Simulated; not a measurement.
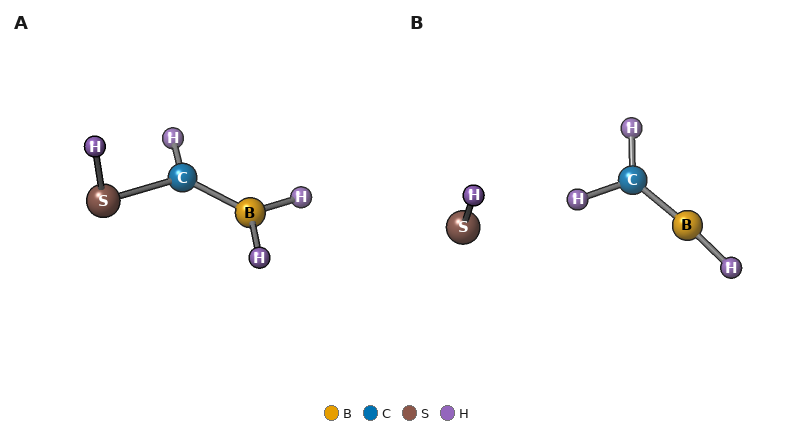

2 stationary structures of one formula. The species has charge −1 and is a spin singlet. Geometries: PBE0-D4/def2-TZVPD. Electronic energies: RHF-CCSD(T) (frozen core)/def2-TZVPPD, without zero-point energy. No frequency run is at hand to confirm each as a minimum. Each is one conformer, not always the lowest.

Question: Which structure is the most stable?

Answer: A is lowest (C1); B lies 1.227 eV above it (C1).

Give E(B) − E(A) in eV at these levels too: r2SCAN-D4/def2-TZVPPD; RHF-CCSD(T) (frozen core)/def2-TZVPPD; B3LYP-D4/def2-TZVPPD; PBE0-D4/def2-TZVPD; PBE0-D4/def2-TZVPPD; ωB97M-V/def2-TZVPPD; PBE-D4/def2-TZVPPD.

| level | E(B) − E(A) (eV) |
| --- | --- |
| r2SCAN-D4/def2-TZVPPD | +1.166 |
| RHF-CCSD(T) (frozen core)/def2-TZVPPD | +1.227 |
| B3LYP-D4/def2-TZVPPD | +1.092 |
| PBE0-D4/def2-TZVPD | +1.297 |
| PBE0-D4/def2-TZVPPD | +1.290 |
| ωB97M-V/def2-TZVPPD | +1.215 |
| PBE-D4/def2-TZVPPD | +1.157 |

Timing: 14 timed runs behind this (inputs of 7 atoms) took 1.7 to 36 s of wall time each (median 3.5 s), on 2 threads of Arm Neoverse V2. The hosts were shared with other jobs. The program was a development build.
